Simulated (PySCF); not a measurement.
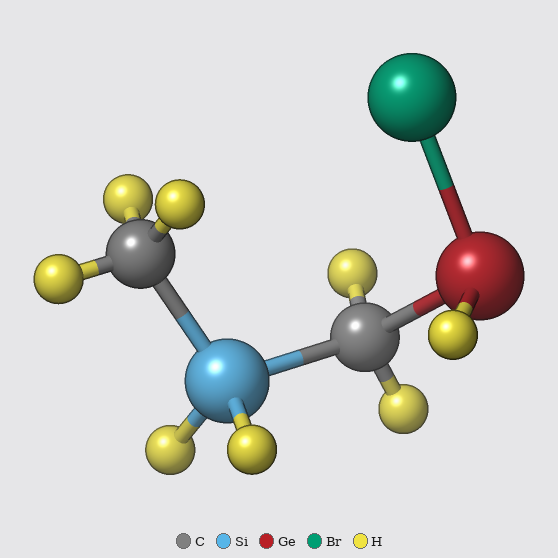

The species is neutral and a spin doublet. The computed structure is the end point of a GFN2-xTB optimisation. No frequency run is at hand to confirm it as a minimum. Level of theory: UKS B3LYP, def2-TZVP-core on Br Ge, pcH-1 on C H Si, non-relativistic (PySCF 2.14.0).

Computed properties:

The species is C₂H₈BrGeSi (`C[SiH2][CH2][GeH][Br]`).
- ⟨S²⟩ of the determinant: 0.753
- isotropic g value: 2.03578

The geometry is semi-empirical. Around Br, Ge, Si such bond lengths and angles can be off by a tenth of an ångström or more and by several degrees, and values that hang on the shape move with them.

Time and hardware: the PySCF run behind this (13 atoms in its input) took 5.1 min of wall time on one thread of Arm Neoverse V2, with a peak memory of 1.1 GiB. The host was shared, so the time is rough.
